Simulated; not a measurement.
## Scatterers in a Na chain started as a zigzag

Aim: how strongly do single defects scatter electrons in this chain?

Program: an electronic-structure code. Level of theory: DFT PBE, plane waves, PAW; relaxation of a chain's period, in the first sound run; inputs show where later runs differ. Results are calculated unless marked as measured.

### 1. Set-up

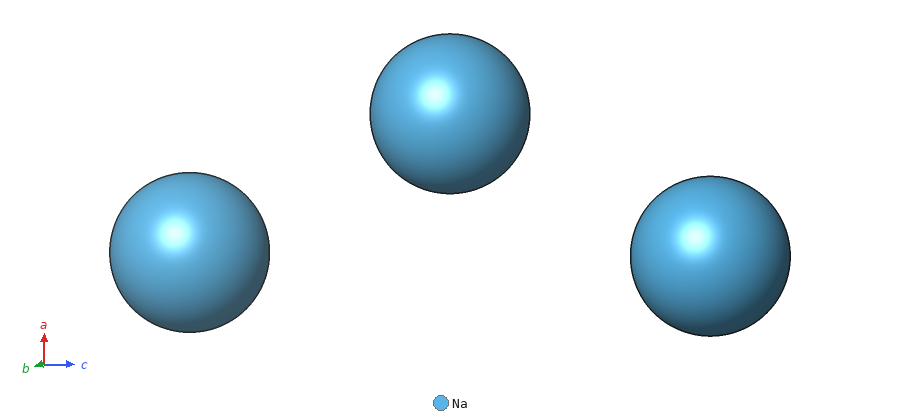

Start, viewed from the side, with the c axis across the page; sodium blue. Some periodic images of atoms are drawn too.

The cell holds 2 atoms: 2 Na. Cell: a = 9.000 Å, b = 7.500 Å, c = 5.570 Å, α = 90.0°, β = 90.0°, γ = 90.0°. Vacuum lies along a and b. The structure's axis is c.

### 2. Relaxing the period

Band widths follow the bond lengths, so the chain is relaxed first. The atoms and the third cell vector are free; the box across stays fixed as vacuum. Moments are seeded so that a magnetic state can form if it lies lower. A Fermi-Dirac smearing is set since the result may be a metal. The pressure printed is a third of the stress's trace over the whole box, vacuum included; only the stress along the axis is relaxed.

File input.yaml:

```yaml
crystal:
  lattice:
    - [9.0, 0.0, 0.0]
    - [0.0, 7.5, 0.0]
    - [0.0, 0.0, 5.5696334158]
  atoms:
    - { symbol: Na, position: [0.417738149, 0.5, 0.0], spin: 0.5 }
    - { symbol: Na, position: [0.582261851, 0.5, 0.5], spin: 0.5 }
magnetization:
  spin_polarized: true
kpoints:
  mp_grid: { grid: [1, 1, 15] }
scf:
  occupations: { method: fermi_dirac, width: 0.05 }
hamiltonian:
  xc: pbe
relax:
  cell: { fix: [a, b, alpha, beta, gamma] }
  max_steps: 60
```

Started as:

```
$ dft run input.yaml --threads 4 --pin off --max-ram 8192MiB --backend cpu --events-out ev --progress --plain --runs-dir out
```

Numbers of over 12 decimals in the logs are rounded to 6 here.

Log:

```text
Engine: dft, x86_64-unknown-linux-gnu
Pseudopotentials: kind: paw
Pseudopotential: Na, paw, valence charge 9, recommended cutoff 420 eV (normal), Na.paw
Functional definition: PBE
  parameter kappa = 0.804
  parameter beta = 0.066725
  exchange = pbe_x(kappa = kappa, mu = beta*pi^2/3)
  correlation = pbe_c(beta = beta)
Crystal: 2 atoms, lattice volume = 375.950 Å³
Basis set: ecut = 420 eV, 7369 PW (Γ), exchange–correlation on 128×108×80 points (8 copies of the dense FFT grid, shifted against one another)
Bands: 14, of which v1, the nominal top of the filled ones, is band 9 counted from 1 (8 counted from 0)
Symmetry: 8 space group operations
Space group: Pmma (ITA 51), of the structure as read, at distance tolerance 7.2e-5 Å
Magnetic group: BNS 51.289 (UNI 387), of the structure as read, at distance tolerance 7.2e-5 Å
k-points: 8 of 15
Non-local potential: Na, projectors of the file, l = 0: 3, l = 1: 2, l = 2: 1
PAW form: soft (Blöchl's): semilocal exchange-correlation on the pseudo side does not see the compensation charge
PAW one-centre angular grid: Na, 110 points (default); XC on 64 Gauss nodes
Initial density: superposition of atomic densities (neutral atoms: chi_scale 0, normalization atom)
Starting moments: Σ|m| = 1 μB on 2 of 2 sites
Initial wavefunctions: pseudopotential atomic-orbital guess
Functional: x = pbe(κ = 0.804, μ = 0.219515), c = pbe(β = 0.066725)
iter 1 solved again at ethr=6.63e-4 eV; its pass at ethr=3.10e-3 eV (dr2=1.19e-1 eV) is discarded
SCF iter   1: F=—  HF=-2971.674987 eV  |F-HF|=—  |Δ(HF+E_count)|=         —  Δρ=1.61e-2 (↑1.61e-2 ↓1.53e-2)  dr2=1.22e-1  dr2_m=8.46e-1  M=0.023 μB ∫|m|=0.060 μB  β_m=0.30  ethr=6.63e-4  ⟨swp⟩=1.0  Hψ=1628  notcnv=0
preconditioner: auto → Resta (q_TF=auto, 1.644 Å⁻¹)  ε∞=1.8  [insulator: Δε(μ)=0.220 eV  Ē_g=3.078 eV  σ=0.050 eV  W_gap=0.80  n_scr=32 (ndim 8)  ℏωp=2.7 eV  f_vac=0.552  D(μ)=0.56/eV (n_scr^D=0)  ε∞_Penn≈1.8  vacuum switching on, ρ_ref=6.9e-4 e/Å³]
spin=Collinear: Resta preconditioning applied to the charge; magnetization (m = ρ↑ − ρ↓) channel mixes plain (no charge-response kernel on spin).
SCF iter   2: F=—  HF=-2971.761906 eV  |F-HF|=—  |Δ(HF+E_count)|=   8.69e-2  Δρ=1.14e-2 (↑1.14e-2 ↓1.10e-2)  dr2=6.43e-2  dr2_m=4.28e-1  M=0.015 μB ∫|m|=0.044 μB  β_m=0.30  ethr=6.63e-4  ⟨swp⟩=1.9  Hψ=256  notcnv=0
SCF iter   3: F=—  HF=-2971.806657 eV  |F-HF|=—  |Δ(HF+E_count)|=   4.48e-2  Δρ=8.09e-3 (↑7.80e-3 ↓8.09e-3)  dr2=8.77e-4  dr2_m=2.18e-1  M=0.010 μB ∫|m|=0.032 μB  β_m=0.30  ethr=3.57e-4  ⟨swp⟩=3.8  Hψ=412  notcnv=0
SCF iter   4: F=—  HF=-2971.831208 eV  |F-HF|=—  |Δ(HF+E_count)|=   2.46e-2  Δρ=5.72e-3 (↑5.60e-3 ↓5.72e-3)  dr2=4.41e-4  dr2_m=1.10e-1  M=0.007 μB ∫|m|=0.023 μB  β_m=0.30  ethr=4.87e-6  ⟨swp⟩=2.5  Hψ=431  notcnv=0
SCF iter   5: F=—  HF=-2971.844013 eV  |F-HF|=—  |Δ(HF+E_count)|=   1.28e-2  Δρ=4.05e-3 (↑4.05e-3 ↓4.01e-3)  dr2=9.90e-5  dr2_m=5.60e-2  M=0.005 μB ∫|m|=0.017 μB  β_m=0.30  ethr=2.45e-6  ⟨swp⟩=2.7  Hψ=442  notcnv=0
SCF iter   6: F=—  HF=-2971.850536 eV  |F-HF|=—  |Δ(HF+E_count)|=   6.52e-3  Δρ=2.88e-3 (↑2.87e-3 ↓2.88e-3)  dr2=4.04e-5  dr2_m=2.85e-2  M=0.004 μB ∫|m|=0.013 μB  β_m=0.30  ethr=5.50e-7  ⟨swp⟩=2.0  Hψ=418  notcnv=0
Mixer restart at iter 6: flushing history
spin-set hold released at iteration 6 (site moments contracting): the magnetisation degrees of freedom join the quasi-Newton model from the next iteration; the mixer history was flushed
SCF iter   7: F=—  HF=-2971.853882 eV  |F-HF|=—  |Δ(HF+E_count)|=   3.35e-3  Δρ=2.06e-3 (↑2.05e-3 ↓2.06e-3)  dr2=2.45e-5  dr2_m=1.45e-2  M=0.003 μB ∫|m|=0.009 μB  β_m=0.65  ethr=2.24e-7  ⟨swp⟩=2.0  Hψ=368  notcnv=0
SCF iter   8: F=—  HF=-2971.857536 eV  |F-HF|=—  |Δ(HF+E_count)|=   3.65e-3  Δρ=2.31e-5 (↑2.30e-5 ↓2.31e-5)  dr2=1.15e-6  dr2_m=1.78e-6  M=0.000 μB ∫|m|=0.001 μB  β_m=0.82  ethr=1.36e-7  ⟨swp⟩=2.1  Hψ=423  notcnv=0
SCF iter   9: F=—  HF=-2971.857598 eV  |F-HF|=—  |Δ(HF+E_count)|=   6.20e-5  Δρ=5.69e-6 (↑5.69e-6 ↓5.52e-6)  dr2=2.78e-7  dr2_m=9.77e-8  M=0.000 μB ∫|m|=0.000 μB  β_m=0.91  ethr=6.42e-9  ⟨swp⟩=2.4  Hψ=375  notcnv=0
SCF iter  10: F=—  HF=-2971.857618 eV  |F-HF|=—  |Δ(HF+E_count)|=   1.94e-5  Δρ=6.73e-7 (↑6.73e-7 ↓4.63e-7)  dr2=1.82e-8  dr2_m=3.18e-10  M=0.000 μB ∫|m|=0.000 μB  β_m=0.96  ethr=5.56e-10  ⟨swp⟩=4.8  Hψ=608  notcnv=0
SCF iter  11: F=-2971.857619 eV  HF=-2971.857619 eV  |F-HF|=1.28e-8  |Δ(HF+E_count)|=   1.55e-6  Δρ=2.45e-7 (↑2.18e-7 ↓2.45e-7)  dr2=4.59e-10  dr2_m=1.27e-12  M=-0.000 μB ∫|m|=0.000 μB  ethr=1.01e-10  ⟨swp⟩=4.0  Hψ=530  notcnv=0
WARN: the starting moments were not kept: the SCF closed with an absolute magnetisation of 1.8e-6 μB, where they sum to 1 μB in size (2 sites). That is at most 0.1 of that sum. Measured as dr2_m measures the in/out step, that magnetisation stands 1.1e-13 eV from none, at or under the dr2_threshold of 1.0e-7 eV: it is no larger than a step whose dr2_m would equal this threshold. The system may hold no moment; this SCF [...]
SCF 1 converged in 11 iterations: F = -2971.857619 eV  dr2 = 4.59e-10
  greatest PAW one-centre occupation: 0.999 electrons in one spin orbital (limit 2), on the Na atom at site 1 (counted from 0), in its partial waves of l = 0
relax step   1: F+E_penalty+E_count = -2971.85761919 eV  Δ(F+E_penalty+E_count) = +0.000e0 eV  max|allowed force component| = 2.030e-1 eV/Å  Δτ_max = 0.0000 Å  P = -0.069 GPa  Ω = 375.950 Å³  fix = [a, b, alpha, beta, gamma]  reactions: a -0.026, b -0.353 GPa  (11 SCF iters, dr2 threshold 1.00e-7 eV, accepted)
Crystal: 2 atoms, lattice volume = 374.390 Å³
Basis set: ecut = 420 eV, 7349 PW (Γ), exchange–correlation on 128×108×80 points (8 copies of the dense FFT grid, shifted against one another)
Initial density: handed on by an earlier stage of this run
Starting moments: Σ|m| = 1 μB on 2 of 2 sites; this step starts from the density that it was given
Initial wavefunctions: those handed on with the density
iter 1 solved again at ethr=1.21e-6 eV; its pass at ethr=3.10e-3 eV (dr2=2.17e-4 eV) is discarded
SCF iter   1: F=—  HF=-2971.863535 eV  |F-HF|=—  |Δ(HF+E_count)|=         —  Δρ=2.17e-3 (↑2.17e-3 ↓2.12e-3)  dr2=2.83e-4  dr2_m=1.57e-2  M=-0.000 μB ∫|m|=0.010 μB  β_m=0.30  ethr=1.21e-6  ⟨swp⟩=2.7  Hψ=1713  notcnv=0
preconditioner: auto → Resta (q_TF=auto, 1.645 Å⁻¹)  ε∞=1.8  [insulator: Δε(μ)=0.324 eV  Ē_g=2.991 eV  σ=0.050 eV  W_gap=0.92  n_scr=32 (ndim 8)  ℏωp=2.7 eV  f_vac=0.578  D(μ)=0.39/eV (n_scr^D=0)  ε∞_Penn≈1.8  vacuum switching on, ρ_ref=6.5e-4 e/Å³]
[...]
SCF 3 converged in 8 iterations: F = -2971.923314 eV  dr2 = 2.65e-10
relax step   3: F+E_penalty+E_count = -2971.92331355 eV  Δ(F+E_penalty+E_count) = -4.651e-2 eV  max|allowed force component| = 5.268e-2 eV/Å  Δτ_max = 0.1934 Å  P = -0.231 GPa  Ω = 367.986 Å³  energy of the carried Pulay correction = +2.301e-5 eV  fix = [a, b, alpha, beta, gamma]  reactions: a -0.172, b -0.369 GPa  (8 SCF iters, dr2 threshold 2.00e-7 eV, accepted)
[...]
relax step   4: F+E_penalty+E_count = -2971.95253315 eV  Δ(F+E_penalty+E_count) = -2.922e-2 eV  max|allowed force component| = 5.109e-3 eV/Å  Δτ_max = 0.1455 Å  P = -0.298 GPa  Ω = 349.188 Å³  energy of the carried Pulay correction = +7.932e-5 eV  fix = [a, b, alpha, beta, gamma]  reactions: a -0.292, b -0.389 GPa  (7 SCF iters, dr2 threshold 1.73e-7 eV, accepted)
[...]
relax step   5: F+E_penalty+E_count = -2971.97291244 eV  Δ(F+E_penalty+E_count) = -2.038e-2 eV  max|allowed force component| = 2.698e-2 eV/Å  Δτ_max = 0.0848 Å  P = -0.324 GPa  Ω = 330.996 Å³  energy of the carried Pulay correction = +1.367e-4 eV  fix = [a, b, alpha, beta, gamma]  reactions: a -0.379, b -0.407 GPa  (8 SCF iters, dr2 threshold 1.13e-7 eV, accepted)
[...]
relax step   6: F+E_penalty+E_count = -2971.98657999 eV  Δ(F+E_penalty+E_count) = -1.367e-2 eV  max|allowed force component| = 2.195e-2 eV/Å  Δτ_max = 0.0475 Å  P = -0.311 GPa  Ω = 312.687 Å³  energy of the carried Pulay correction = +1.975e-4 eV  fix = [a, b, alpha, beta, gamma]  reactions: a -0.426, b -0.423 GPa  (7 SCF iters, dr2 threshold 8.57e-8 eV, accepted)
[...]
relax step   7: F+E_penalty+E_count = -2971.98903339 eV  Δ(F+E_penalty+E_count) = -2.453e-3 eV  max|allowed force component| = 1.515e-3 eV/Å  Δτ_max = 0.0038 Å  P = -0.282 GPa  Ω = 304.324 Å³  energy of the carried Pulay correction = +2.264e-4 eV  fix = [a, b, alpha, beta, gamma]  reactions: a -0.409, b -0.429 GPa  (7 SCF iters, dr2 threshold 3.01e-8 eV, accepted)
Basis set: ecut = 420 eV, 5957 PW (Γ), exchange–correlation on 128×108×64 points (8 copies of the dense FFT grid, shifted against one another)
Initial wavefunctions: pseudopotential atomic-orbital guess (no wavefunctions were taken with the density)
iter 1 solved again at ethr=9.96e-8 eV; its pass at ethr=3.10e-3 eV (dr2=1.79e-5 eV) is discarded
SCF iter   1: F=—  HF=-2971.988392 eV  |F-HF|=—  |Δ(HF+E_count)|=         —  Δρ=3.49e-5 (↑3.49e-5 ↓3.49e-5)  dr2=1.79e-6  dr2_m=9.74e-12  M=-0.000 μB ∫|m|=0.000 μB  β_m=0.30  ethr=9.96e-8  ⟨swp⟩=3.2  Hψ=1896  notcnv=0
preconditioner: auto → Resta (q_TF=auto, 1.703 Å⁻¹)  ε∞=2.0  [insulator: Δε(μ)=0.446 eV  Ē_g=2.985 eV  σ=0.050 eV  W_gap=0.98  n_scr=26 (ndim 8)  ℏωp=3.0 eV  f_vac=0.527  D(μ)=0.15/eV (n_scr^D=0)  ε∞_Penn≈2.0]
spin=Collinear: Resta preconditioning applied to the charge; magnetization (m = ρ↑ − ρ↓) channel mixes plain (no charge-response kernel on spin).
SCF iter   2: F=—  HF=-2971.988392 eV  |F-HF|=—  |Δ(HF+E_count)|=   3.85e-7  Δρ=2.38e-5 (↑2.38e-5 ↓2.38e-5)  dr2=7.93e-7  dr2_m=4.67e-12  M=-0.000 μB ∫|m|=0.000 μB  β_m=0.55  ethr=9.94e-9  ⟨swp⟩=1.8  Hψ=300  notcnv=0
SCF iter   3: F=—  HF=-2971.988394 eV  |F-HF|=—  |Δ(HF+E_count)|=   2.08e-6  Δρ=3.79e-6 (↑3.79e-6 ↓3.79e-6)  dr2=2.43e-8  dr2_m=2.15e-13  M=-0.000 μB ∫|m|=0.000 μB  β_m=0.65  ethr=4.40e-9  ⟨swp⟩=3.0  Hψ=390  notcnv=0
SCF iter   4: F=—  HF=-2971.988394 eV  |F-HF|=—  |Δ(HF+E_count)|=   6.52e-8  Δρ=1.42e-7 (↑1.42e-7 ↓1.41e-7)  dr2=5.86e-10  dr2_m=1.57e-15  M=-0.000 μB ∫|m|=0.000 μB  β_m=0.83  ethr=1.35e-10  ⟨swp⟩=3.0  Hψ=336  notcnv=0
SCF iter   5: F=—  HF=-2971.988394 eV  |F-HF|=—  |Δ(HF+E_count)|=   1.91e-8  Δρ=2.28e-8 (↑2.27e-8 ↓2.28e-8)  dr2=3.17e-11  dr2_m=5.16e-16  M=-0.000 μB ∫|m|=0.000 μB  β_m=0.91  ethr=3.25e-12  ⟨swp⟩=2.0  Hψ=240  notcnv=0
SCF iter   6: F=-2971.988394 eV  HF=-2971.988394 eV  |F-HF|=1.27e-11  |Δ(HF+E_count)|=  6.05e-11  Δρ=6.14e-9 (↑6.10e-9 ↓6.14e-9)  dr2=3.14e-12  dr2_m=3.33e-17  M=-0.000 μB ∫|m|=0.000 μB  ethr=1.00e-12  ⟨swp⟩=5.1  Hψ=748  notcnv=0
the starting moments were not kept: the SCF closed with an absolute magnetisation of 3.1e-8 μB, where they sum to 1 μB in size (2 sites). That is at most 0.1 of that sum. Measured as dr2_m measures the in/out step, that magnetisation stands 7.0e-17 eV from none, at or under the dr2_threshold of 2.0e-11 eV: it is no larger than a step whose dr2_m would equal this threshold.
SCF 8 converged in 6 iterations: F = -2971.988394 eV  dr2 = 3.14e-12
relax step   8: F+E_penalty+E_count = -2971.98839427 eV  Δ(F+E_penalty+E_count) = +6.391e-4 eV  max|allowed force component| = 1.652e-3 eV/Å  Δτ_max = 0.0000 Å  P = -0.282 GPa  Ω = 304.324 Å³  fix = [a, b, alpha, beta, gamma]  reactions: a -0.408, b -0.428 GPa  stress off target by 8.80e-3 GPa on what of the cell is left free  SCF on the basis re-selected at this cell (its energy is not comparable with the rows above)  (6 SCF iters)
basis re-selected at this cell: Δ(F+E_penalty+E_count) = +6.391e-4 eV, ΔP = +0.001 GPa vs the last step (what re-selecting the basis moved, of the pressure what is left beyond the Pulay correction that the steps carried, after the strain that the cell walked since its last selection, with what the two solves' SCF thresholds leave and, on support functions, any second-order correction that the steps lacked; it is no measure of the basis error at this ecutwfc). The dense FFT grid was sized anew with the basis: this SCF ran on 64×54×32 points, the steps before it on 64×54×40, so part of this shift can come from that change (see relax.cell in the input reference). [rest of the remark cut]
SCF converged after 6 iterations
Magnetization: -0.0000 μB (9.0000 up, 9.0000 down)
Absolute magnetization: 0.0000 μB (∫|ρ↑−ρ↓|, with the PAW one-centre terms)
Spin contamination: 0.0000 ħ² per cell (⟨S²⟩ above its minimum at these occupations)
Per-site moments (μB) at R_I (Å): [(-1.1269080012942287e-9, 1.400448), (-1.1269079621510821e-9, 1.400448)]
Free energy (F): -2971.988394 eV
Harris-Foulkes:  -2971.988394 eV  (|F-HF|=1.27e-11)
Internal energy: -2971.986237 eV  (E = F + TS)
E sigma→0 (E₀):  -2971.987316 eV
Entropy (-TS):   -0.002157 eV (-1.079 meV/atom)
Fermi energy:    -1.125159 eV
--- Per-component energies (eV) ---
  E_band       = -549.519945
  E_kinetic    = 238.948623
  E_local      = -3951.098609  (includes V_loc(G=0)·N_el)
  E_nonlocal   = 230.017111
  E_hartree    = 1554.644058
  E_xc         = -75.197472
  E_vxc        = -96.557677  (∫ρ·V_xc dr)
  E_paw        = -526.411666  (= ΣΔE_a)
  E_vpaw       = -80.117389  (= ΣTr[D̂ρ^β])
  E_aug_tail   = -0.000062  (compensation charges beyond the density's cutoff)
  E_ewald      = -442.888220
  E_smearing   = -0.002157  (= −TS)
  E_closure    = -0.000000  (closes the sum)
  Σ components = -2971.988394   (vs F -2971.988394, Δ=0.00e0)
--- Forces (eV/Å), atoms counted from 1 ---
  atom   1  Na     0.00165225    -0.00000000     0.00000000
  atom   2  Na    -0.00165225     0.00000000     0.00000000
  max |Σ_I F_I| component: 2.17e-19 eV/Å
--- Stress (GPa, compression-positive) ---
       -0.408183       0.000000       0.000000
        0.000000      -0.427777       0.000000
        0.000000       0.000000      -0.008797
  P = ⅓ Tr σ = -0.2816 GPa (-2.816 kbar)
--- Relaxed structure (7 steps of the walk, 7 accepted, 1 SCFs on fresh bases) ---
  F+E_penalty+E_count = -2971.98839427 eV   max|allowed force component| = 1.652e-3 eV/Å   (the final SCF, on the basis selected at the relaxed cell)
  cell:  # Å, volume = 304.3244 Å³
    - [9.0, 0.0, 0.0]
    - [0.0, 7.5, 0.0]
    - [0.0, 0.0, 4.508509]
  atoms:
    - { symbol: Na, position: [0.358966, 0.500000, 0.0] }
    - { symbol: Na, position: [0.641034, 0.500000, 0.5] }
```

The job ended after 5.6 s (4 threads of AMD EPYC 9R45, shared host; peak memory 0.61 GiB; 20 s of CPU time).

Relaxation path:

```csv
step,energy less that of the first step (eV),largest force component (eV/Å),pressure (GPa),volume (Å³)
1,0.0000,0.2030,-0.07,375.95
2,-0.0192,0.1751,-0.10,374.39
3,-0.0657,0.0527,-0.23,367.99
4,-0.0949,0.0051,-0.30,349.19
5,-0.1153,0.0270,-0.32,331.00
6,-0.1290,0.0220,-0.31,312.69
7,-0.1314,0.0015,-0.28,304.32
8*,-0.1308,0.0017,-0.28,304.32
```

Relaxation steps marked * repeat the geometry before them on a plane-wave basis chosen anew for their cell, so energy and pressure can jump there.

The run keeps the 8 symmetry operations that it works with, so distortions that break them were not tested.

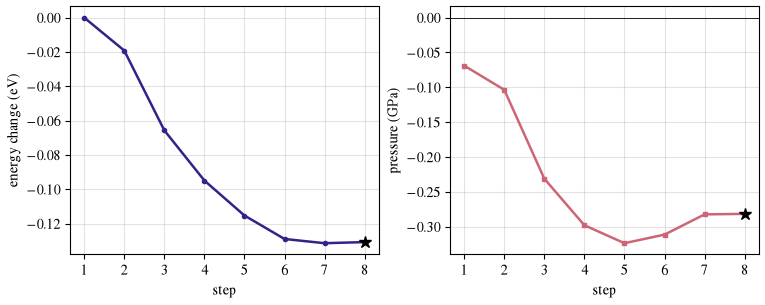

Energy and pressure along the relaxation. Stars mark steps on a basis chosen anew.

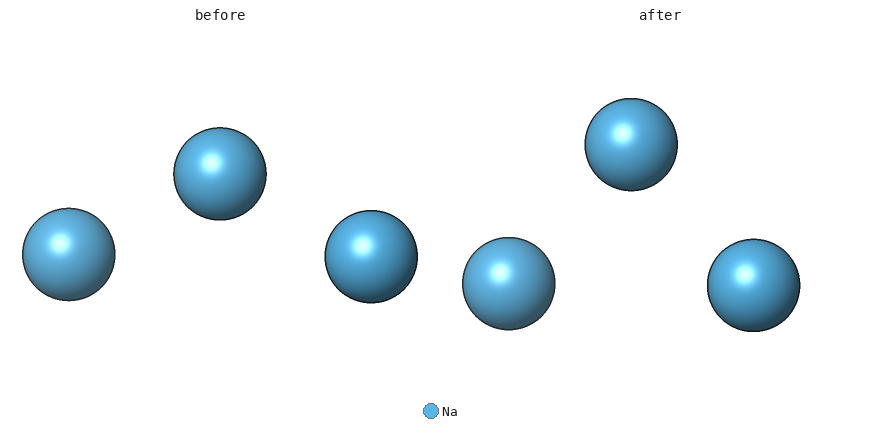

The structure before and after the relaxation, drawn at the same scale.

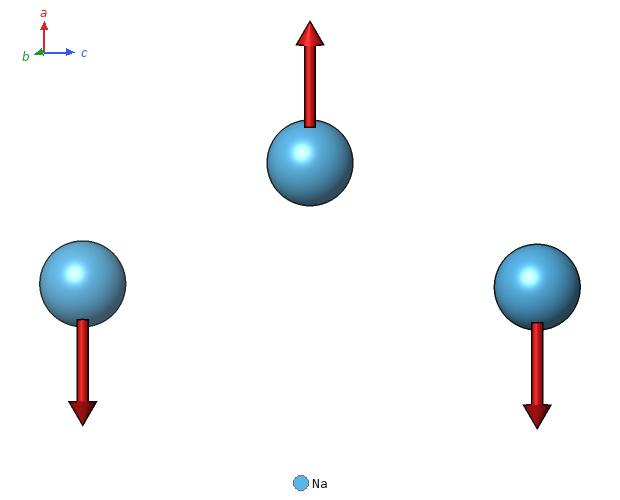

Displacements in the relaxation, exaggerated, measured against the changing cell; the longest in the cell stands for 0.53 Å. Some periodic images of atoms are drawn too.

| cell as run | before | after | change |
| --- | --- | --- | --- |
| c (Å) | 5.570 | 4.509 | -19.1 % |

The atoms that moved most (Å, along periodic axes as changes of fractional coordinates times the final cell, across vacuum about the mean position):

```
atom      dx     dy     dz  length
 Na1  -0.529  0.000  0.000   0.529
 Na2   0.529  0.000  0.000   0.529
```

Final coordinates:

```xyz
2
Lattice="9.0000 0.0000 0.0000 0.0000 7.5000 0.0000 0.0000 0.0000 4.5085" Properties=species:S:1:pos:R:3
Na    3.2307    3.7500    0.0000
Na    5.7693    3.7500    2.2543
```

Numbers from this step:

```
energy at zero smearing    : -2971.9873 eV
cell length along the wire : 4.509 Å
```

The cell's length comes to 4.509 Å with no moment. That is -19 % against the start, more than a small adjustment.

The cell shrank by 19.1 % in its periodic edges. From the first step to the last the energy fell by 0.131 eV, across changes of basis, and the largest move was 0.53 Å (Na1 and 1 other atom alike).

[end of part 1 of 4]

[Logs are printed without paths, hosts, clocks, repeated set-up lines and the standing remarks that a program may print on its own settings, such as how far it seeks lower states.]

[Hosts, paths, dates, database ids (printed as entryN), source tags and the programs' standing remarks are cut or masked in the printed files.]
